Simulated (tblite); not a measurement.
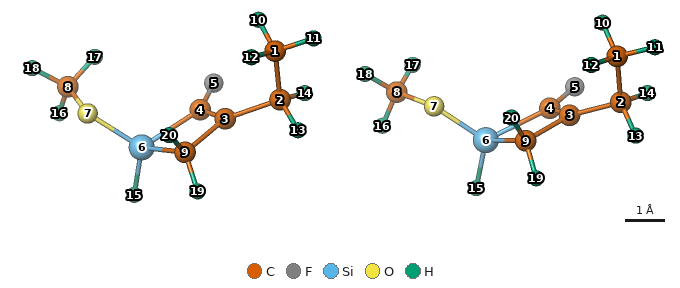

Two geometries of C6H11FOSi, drawn at one scale. One is the start of a relaxation, the other its converged end. The picture is a ball-and-stick view, seen at a tilt.

These are results of tblite, GFN2-xTB geometry optimisation, gas phase, not measurements. 

Q: Which geometry has the lower energy?

A: The right one is the relaxed one. Over 110 geometry steps the energy falls by 0.413 eV. H17 moves most after the best rigid fit: 0.71 Å. Largest moves by element: H 0.71 Å, F 0.56 Å, C 0.32 Å, O 0.31 Å, Si 0.29 Å. Among the contacts that change: C2–C3 1.589 → 1.488 Å, Si6–O7 1.666 → 1.615 Å, Si6–C9 1.864 → 1.913 Å, C3–C9 1.556 → 1.514 Å. Among the angles between lasting bonds that change: Si6–O7–C8 118.3° → 129.7°, O7–Si6–C9 117.4° → 110.7°, F5–C4–Si6 131.9° → 138.3°. Among other motions, torsion angles change about Si6–O7 by about 25°.

Cost: the GFN2-xTB geometry optimisation behind this (20 atoms in its input) took 1.5 s on one thread of Arm Neoverse N1, with a peak memory of 0.18 GiB. The host was shared with other jobs, which can slow a run.
